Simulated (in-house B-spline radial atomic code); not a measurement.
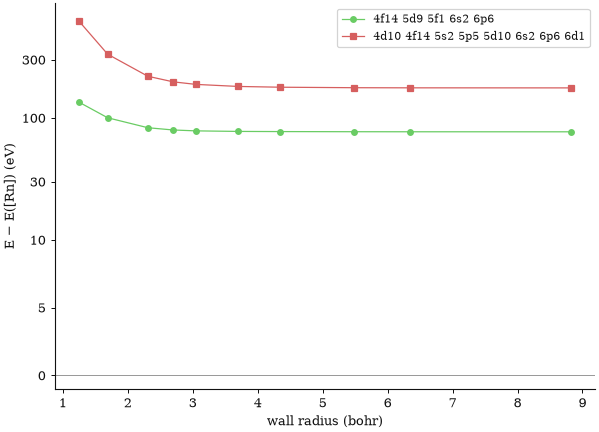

System: the radium ion Ra²⁺, configuration [Rn]. It is put inside a hard spherical wall of varying radius. The calculation used an in-house B-spline radial code at this level: scalar-relativistic (spin-free one-electron X2C) Hartree-Fock, spin-polarised, average of configuration, Fermi nucleus, hard spherical wall, basis-set limit. The plot shows the energy of other fillings against the starting one at the same radius, on a scale that is linear within ±10 eV and logarithmic beyond.

### Which of the fillings is lower at each radius?

Against [Rn]: 4f14 5d9 5f1 6s2 6p6 lies 77.0 eV above it at 8.82 bohr and never crosses it, ending at 134.7 eV at 1.25 bohr; 4d10 4f14 5s2 5p5 5d10 6s2 6p6 6d1 lies 176.6 eV above it at 8.82 bohr and never crosses it, ending at 621.0 eV at 1.25 bohr. At the tightest wall the lowest of the fillings run is [Rn]; others weren't tried.

Time and hardware: 30 timed runs behind this took 0.31 to 0.6 s of wall time each (median 0.46 s), on one thread (processor not recorded).
